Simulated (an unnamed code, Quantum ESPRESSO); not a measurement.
**Quantum ESPRESSO and the unnamed code on the carriers of LaSb (invented, zincblende type)**

Aim: do two plane-wave programs agree on the gap, masses and deformation potentials of LaSb (invented, zincblende type)?

Method: DFT PBE, scalar-relativistic, plane waves, GBRV ultrasoft pseudopotentials, in the first sound run; inputs show where later runs differ, in Quantum ESPRESSO 7.5 and the unnamed code.

## 1. Starting point

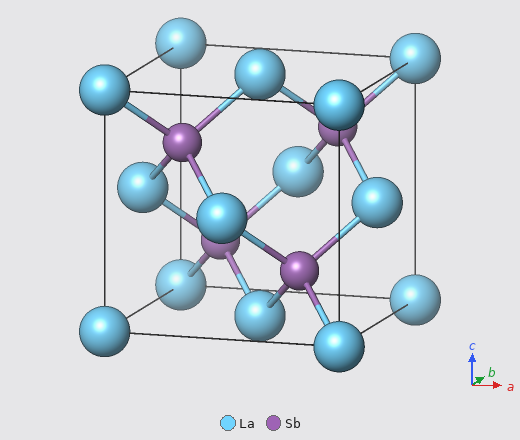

Start, viewed slightly off an axis; lanthanum blue, antimony purple. This picture shows the conventional cell, with its axes. Bonds to atoms that aren't drawn are left out. Some periodic images of atoms are drawn too.

## 2. Ground state, Quantum ESPRESSO

The self-consistent density of the unstrained cell, on which its band runs build.

scf.in

```
 &control
    calculation='scf',
    prefix='x',
    outdir='./tmp',
    pseudo_dir='./pseudo',
    tprnfor=.true.,
    tstress=.true.,
 /
 &system
    ibrav=0,
    nat=2,
    ntyp=2,
    ecutwfc=40.0,
    ecutrho=240.0,
    occupations='fixed',
    nbnd=15,
 /
 &electrons
    conv_thr=1.0d-12,
    mixing_beta=0.7,
    electron_maxstep=100,
 /
ATOMIC_SPECIES
 La    138.9055  La.upf
 Sb    121.7600  Sb.upf
CELL_PARAMETERS angstrom
     0.000000000    3.639672518    3.639672518
     3.639672518    0.000000000    3.639672518
     3.639672518    3.639672518    0.000000000
ATOMIC_POSITIONS crystal
 La     0.000000000   0.000000000   0.000000000
 Sb     0.250000000   0.250000000   0.250000000
K_POINTS automatic
 6 6 6 0 0 0
```

Run with:

```bash
$ OMP_NUM_THREADS=1 mpirun -n 4 pw.x -nk 4 -in scf.in > scf.out
```

Output:

```text
Program PWSCF v.7.5

     This program is part of the open-source Quantum ESPRESSO suite
     for quantum simulation of materials; please cite
         "P. Giannozzi et al., J. Phys.:Condens. Matter 21 395502 (2009);
         "P. Giannozzi et al., J. Phys.:Condens. Matter 29 465901 (2017);
         "P. Giannozzi et al., J. Chem. Phys. 152 154105 (2020);
     in publications or presentations arising from this work. More details at

     Message from routine setup:
     using ibrav=0 with symmetry is DISCOURAGED, use correct ibrav instead

     G-vector sticks info
     --------------------
     sticks:   dense  smooth     PW     G-vecs:    dense   smooth      PW
     Sum        1555    1039    313                40821    22219    3647

     Using Slab Decomposition

     bravais-lattice index     =            0
     lattice parameter (alat)  =       9.7269  a.u.
     unit-cell volume          =     650.7490 (a.u.)^3
     number of atoms/cell      =            2
     number of atomic types    =            2
     number of electrons       =        26.00
     number of Kohn-Sham states=           15
     kinetic-energy cutoff     =      40.0000  Ry
     charge density cutoff     =     240.0000  Ry
     scf convergence threshold =      1.0E-12
     mixing beta               =       0.7000
     number of iterations used =            8  plain     mixing
     Exchange-correlation=  SLA  PW   PBX  PBC
                           (   1   4   3   4   0   0   0)

     celldm(1)=   9.726939  celldm(2)=   0.000000  celldm(3)=   0.000000
     celldm(4)=   0.000000  celldm(5)=   0.000000  celldm(6)=   0.000000

     crystal axes: (cart. coord. in units of alat)
               a(1) = (   0.000000   0.707107   0.707107 )
               a(2) = (   0.707107   0.000000   0.707107 )
               a(3) = (   0.707107   0.707107   0.000000 )

     reciprocal axes: (cart. coord. in units 2 pi/alat)
               b(1) = ( -0.707107  0.707107  0.707107 )
               b(2) = (  0.707107 -0.707107  0.707107 )
               b(3) = (  0.707107  0.707107 -0.707107 )

     PseudoPot. # 1 for La read from file:
     ./pseudo/La.upf
     Pseudo is Ultrasoft + core correction, Zval = 11.0
     Using radial grid of  995 points,  8 beta functions with:
                l(1) =   0
                l(2) =   0
                l(3) =   1
                l(4) =   1
                l(5) =   2
                l(6) =   2
                l(7) =   3
                l(8) =   3
     Q(r) pseudized with  8 coefficients,  rinner =    1.700   1.700   1.700
                                                       1.700   1.700   1.700
                                                       1.700

     PseudoPot. # 2 for Sb read from file:
     ./pseudo/Sb.upf
     Pseudo is Ultrasoft + core correction, Zval = 15.0
     Using radial grid of  891 points,  6 beta functions with:
                l(1) =   0
                l(2) =   0
                l(3) =   1
                l(4) =   1
                l(5) =   2
                l(6) =   2
     Q(r) pseudized with  8 coefficients,  rinner =    1.350   1.350   1.350
                                                       1.350   1.350

     atomic species   valence    mass     pseudopotential
     La               11.00   138.90550     La( 1.00)
     Sb               15.00   121.76000     Sb( 1.00)

     24 Sym. Ops. (no inversion) found

   Cartesian axes

     site n.     atom                  positions (alat units)
         1        La     tau(   1) = (   0.0000000   0.0000000   0.0000000  )
         2        Sb     tau(   2) = (   0.3535534   0.3535534   0.3535534  )

     number of k points=    16
                       cart. coord. in units 2pi/alat
        k(    1) = (   0.0000000   0.0000000   0.0000000), wk =   0.0092593
        k(    2) = (   0.1178511   0.1178511  -0.1178511), wk =   0.0740741
        k(    3) = (   0.2357023   0.2357023  -0.2357023), wk =   0.0740741
        k(    4) = (  -0.3535534  -0.3535534   0.3535534), wk =   0.0370370
        k(    5) = (   0.2357023   0.0000000  -0.0000000), wk =   0.0555556
        k(    6) = (   0.3535534   0.1178511  -0.1178511), wk =   0.2222222
        k(    7) = (  -0.2357023  -0.4714045   0.4714045), wk =   0.2222222
        k(    8) = (  -0.1178511  -0.3535534   0.3535534), wk =   0.2222222
        k(    9) = (   0.0000000  -0.2357023   0.2357023), wk =   0.1111111
        k(   10) = (   0.4714045   0.0000000  -0.0000000), wk =   0.0555556
        k(   11) = (  -0.1178511  -0.5892557   0.5892557), wk =   0.2222222
        k(   12) = (  -0.0000000  -0.4714045   0.4714045), wk =   0.1111111
        k(   13) = (  -0.7071068   0.0000000   0.0000000), wk =   0.0277778
        k(   14) = (  -0.2357023  -0.4714045   0.7071068), wk =   0.2222222
        k(   15) = (  -0.1178511  -0.3535534   0.5892557), wk =   0.2222222
        k(   16) = (  -0.7071068   0.2357023   0.0000000), wk =   0.1111111

     Dense  grid:    40821 G-vectors     FFT dimensions: (  48,  48,  48)

     Smooth grid:    22219 G-vectors     FFT dimensions: (  40,  40,  40)

     Check: negative core charge=   -0.000004

     Initial potential from superposition of free atoms

     starting charge      24.9679, renormalised to      26.0000

     negative rho (up, down):  7.470E-02 0.000E+00
     Starting wfcs are   29 randomized atomic wfcs

     per-process dynamical memory:    39.9 Mb

     Self-consistent Calculation

     iteration #  1     ecut=    40.00 Ry     beta= 0.70
     Davidson diagonalization with overlap
     ethr =  1.00E-02,  avg # of iterations =  2.0

     negative rho (up, down):  6.265E-02 0.000E+00

     total energy              =    -287.51685413 Ry
     estimated scf accuracy    <       0.36642999 Ry

     iteration #  2     ecut=    40.00 Ry     beta= 0.70
     Davidson diagonalization with overlap
     ethr =  1.41E-03,  avg # of iterations =  2.0

     negative rho (up, down):  5.837E-02 0.000E+00

     total energy              =    -287.61656336 Ry
     estimated scf accuracy    <       0.04272991 Ry

     iteration #  3     ecut=    40.00 Ry     beta= 0.70
     Davidson diagonalization with overlap
     ethr =  1.64E-04,  avg # of iterations =  7.8

     negative rho (up, down):  5.212E-02 0.000E+00

     total energy              =    -287.62644626 Ry
     estimated scf accuracy    <       0.00586970 Ry

     iteration #  4     ecut=    40.00 Ry     beta= 0.70
     Davidson diagonalization with overlap
     c_bands:  1 eigenvalues not converged
     ethr =  2.26E-05,  avg # of iterations =  9.5

     negative rho (up, down):  5.047E-02 0.000E+00

     total energy              =    -287.62826360 Ry
     estimated scf accuracy    <       0.00077358 Ry

     iteration #  5     ecut=    40.00 Ry     beta= 0.70
     Davidson diagonalization with overlap
     ethr =  2.98E-06,  avg # of iterations =  6.2

     negative rho (up, down):  5.112E-02 0.000E+00

     total energy              =    -287.62836126 Ry
     estimated scf accuracy    <       0.00004622 Ry

     iteration #  6     ecut=    40.00 Ry     beta= 0.70
     Davidson diagonalization with overlap
     ethr =  1.78E-07,  avg # of iterations =  6.8

     negative rho (up, down):  5.109E-02 0.000E+00

     total energy              =    -287.62838840 Ry
     estimated scf accuracy    <       0.00001075 Ry

     iteration #  7     ecut=    40.00 Ry     beta= 0.70
     Davidson diagonalization with overlap
     ethr =  4.14E-08,  avg # of iterations =  4.1

     negative rho (up, down):  5.118E-02 0.000E+00

     total energy              =    -287.62839200 Ry
     estimated scf accuracy    <       0.00000063 Ry

     iteration #  8     ecut=    40.00 Ry     beta= 0.70
     Davidson diagonalization with overlap
     ethr =  2.41E-09,  avg # of iterations =  4.0

     negative rho (up, down):  5.119E-02 0.000E+00

     total energy              =    -287.62839226 Ry
     estimated scf accuracy    <       0.00000002 Ry

     iteration #  9     ecut=    40.00 Ry     beta= 0.70
     Davidson diagonalization with overlap
     ethr =  7.36E-11,  avg # of iterations =  5.6

     negative rho (up, down):  5.119E-02 0.000E+00

     total energy              =    -287.62839228 Ry
     estimated scf accuracy    <          6.6E-09 Ry

     iteration # 10     ecut=    40.00 Ry     beta= 0.70
     Davidson diagonalization with overlap
     ethr =  2.56E-11,  avg # of iterations =  3.9

     negative rho (up, down):  5.119E-02 0.000E+00

     total energy              =    -287.62839228 Ry
     estimated scf accuracy    <          3.5E-11 Ry

     iteration # 11     ecut=    40.00 Ry     beta= 0.70
     Davidson diagonalization with overlap
     ethr =  1.34E-13,  avg # of iterations =  7.4

     negative rho (up, down):  5.119E-02 0.000E+00

     total energy              =    -287.62839228 Ry
     estimated scf accuracy    <          1.5E-11 Ry

     iteration # 12     ecut=    40.00 Ry     beta= 0.70
     Davidson diagonalization with overlap
     ethr =  1.00E-13,  avg # of iterations =  3.1

     negative rho (up, down):  5.119E-02 0.000E+00

     End of self-consistent calculation

          k = 0.0000 0.0000 0.0000 (  2733 PWs)   bands (ev):

   -27.0885 -21.4201 -21.4201 -21.4201 -21.4035 -21.4035 -10.6952 -10.6952
   -10.6952  -2.2620   4.6224   4.6224   4.6224   7.2166   8.0128

          k = 0.1179 0.1179-0.1179 (  2770 PWs)   bands (ev):

   -27.0879 -21.4199 -21.4199 -21.4187 -21.4035 -21.4035 -10.7270 -10.6994
   -10.6994  -2.1525   4.4191   4.7092   4.7092   7.4917   7.7676

          k = 0.2357 0.2357-0.2357 (  2785 PWs)   bands (ev):

   -27.0867 -21.4196 -21.4196 -21.4159 -21.4035 -21.4035 -10.7892 -10.7078
   -10.7078  -1.9368   4.2817   4.8649   4.8649   7.7239   7.7247

          k =-0.3536-0.3536 0.3536 (  2788 PWs)   bands (ev):

   -27.0861 -21.4194 -21.4194 -21.4145 -21.4035 -21.4035 -10.8197 -10.7120
   -10.7120  -1.8316   4.3329   4.9293   4.9293   7.6605   7.7607

          k = 0.2357 0.0000-0.0000 (  2754 PWs)   bands (ev):

   -27.0877 -21.4197 -21.4197 -21.4185 -21.4035 -21.4034 -10.7287 -10.7053
   -10.7053  -2.1156   4.2882   4.7895   4.7895   7.4526   7.6028

          k = 0.3536 0.1179-0.1179 (  2790 PWs)   bands (ev):

   -27.0867 -21.4194 -21.4194 -21.4162 -21.4036 -21.4033 -10.7754 -10.7151
   -10.7145  -1.9345   4.1626   4.9133   4.9715   7.3299   7.8091

          k =-0.2357-0.4714 0.4714 (  2792 PWs)   bands (ev):

   -27.0859 -21.4192 -21.4192 -21.4143 -21.4035 -21.4034 -10.8120 -10.7271
   -10.7178  -1.7928   4.3403   4.8656   5.0592   7.4256   7.7355

          k =-0.1179-0.3536 0.3536 (  2779 PWs)   bands (ev):

   -27.0861 -21.4194 -21.4192 -21.4147 -21.4035 -21.4035 -10.8025 -10.7296
   -10.7120  -1.8282   4.3837   4.7975   4.9869   7.5667   7.6466

          k = 0.0000-0.2357 0.2357 (  2790 PWs)   bands (ev):

   -27.0871 -21.4197 -21.4195 -21.4170 -21.4035 -21.4034 -10.7597 -10.7163
   -10.7028  -2.0071   4.2911   4.8153   4.8156   7.5875   7.6362

          k = 0.4714 0.0000-0.0000 (  2798 PWs)   bands (ev):

   -27.0861 -21.4190 -21.4190 -21.4152 -21.4037 -21.4032 -10.7934 -10.7253
   -10.7253  -1.8252   3.9405   5.2191   5.2191   6.9571   7.8206

          k =-0.1179-0.5893 0.5893 (  2784 PWs)   bands (ev):

   -27.0855 -21.4189 -21.4188 -21.4138 -21.4037 -21.4032 -10.8136 -10.7397
   -10.7294  -1.7184   4.0343   5.2416   5.3517   6.9799   7.7308

          k =-0.0000-0.4714 0.4714 (  2774 PWs)   bands (ev):

   -27.0855 -21.4190 -21.4189 -21.4135 -21.4036 -21.4034 -10.8084 -10.7518
   -10.7228  -1.7191   4.4008   4.8491   5.2253   7.0410   7.7134

          k =-0.7071 0.0000 0.0000 (  2778 PWs)   bands (ev):

   -27.0853 -21.4187 -21.4187 -21.4135 -21.4038 -21.4032 -10.8248 -10.7352
   -10.7352  -1.6826   3.8621   5.5202   5.5202   6.9193   7.7105

          k =-0.2357-0.4714 0.7071 (  2781 PWs)   bands (ev):

   -27.0859 -21.4192 -21.4190 -21.4145 -21.4036 -21.4033 -10.7994 -10.7370
   -10.7207  -1.7903   4.2157   4.8947   5.2025   7.2408   7.6879

          k =-0.1179-0.3536 0.5893 (  2778 PWs)   bands (ev):

   -27.0855 -21.4191 -21.4189 -21.4135 -21.4036 -21.4034 -10.8098 -10.7467
   -10.7265  -1.7191   4.5184   4.6307   5.3373   7.0552   7.7094

          k =-0.7071 0.2357 0.0000 (  2770 PWs)   bands (ev):

   -27.0853 -21.4189 -21.4187 -21.4133 -21.4037 -21.4033 -10.8148 -10.7454
   -10.7355  -1.6826   4.1907   4.9970   5.5356   6.8659   7.7011

     highest occupied, lowest unoccupied level (ev):     5.5356    6.8659

!    total energy              =    -287.62839228 Ry
     estimated scf accuracy    <          4.6E-13 Ry

     The total energy is the sum of the following terms:
     one-electron contribution =    -138.45070236 Ry
     hartree contribution      =      78.63683684 Ry
     xc contribution           =     -93.25467004 Ry
     ewald contribution        =    -134.55985672 Ry

     convergence has been achieved in  12 iterations

     negative rho (up, down):  5.119E-02 0.000E+00

     Forces acting on atoms (cartesian axes, Ry/au):

     atom    1 type  1   force =     0.00000000    0.00000000   -0.00000000
     atom    2 type  2   force =    -0.00000000   -0.00000000    0.00000000

     Total force =     0.000000     Total SCF correction =     0.000000

     Computing stress (Cartesian axis) and pressure

     negative rho (up, down):  5.119E-02 0.000E+00
          total   stress  (Ry/bohr**3)                   (kbar)     P=        0.31
   0.00000211  -0.00000000  -0.00000000            0.31       -0.00       -0.00
  -0.00000000   0.00000211  -0.00000000           -0.00        0.31       -0.00
  -0.00000000  -0.00000000   0.00000211           -0.00       -0.00        0.31

     Writing all to output data dir ./tmp/x.save/ :
     XML data file, charge density, pseudopotentials, collected wavefunctions

   JOB DONE.
```

Run time: 10 s. Hardware: 4 MPI ranks of AMD EPYC 7R13 (Zen 3), shared host; peak memory 0.19 GiB; 41 s of CPU time.

This step gave:

```
free energy                  : -3913.3836 eV
energy per atom              : -1956.6918 eV
volume per atom              : 48.22 Å³
pressure                     : 0.031 GPa
gap on the ground-state mesh : 1.330 eV
```

At this level the gap is 1.33 eV on the k-mesh of the self-consistent run, which can miss the band edges.

[end of part 1 of 5]

[Launcher and loader lines and one remark on files are left out of these logs.]

[Logs are printed without paths, hosts, clocks, repeated set-up lines and the standing remarks that a program may print on its own settings, such as how far it seeks lower states.]

[Hosts, paths, dates, database ids (printed as entryN), source tags and the programs' standing remarks are cut or masked in the printed files.]
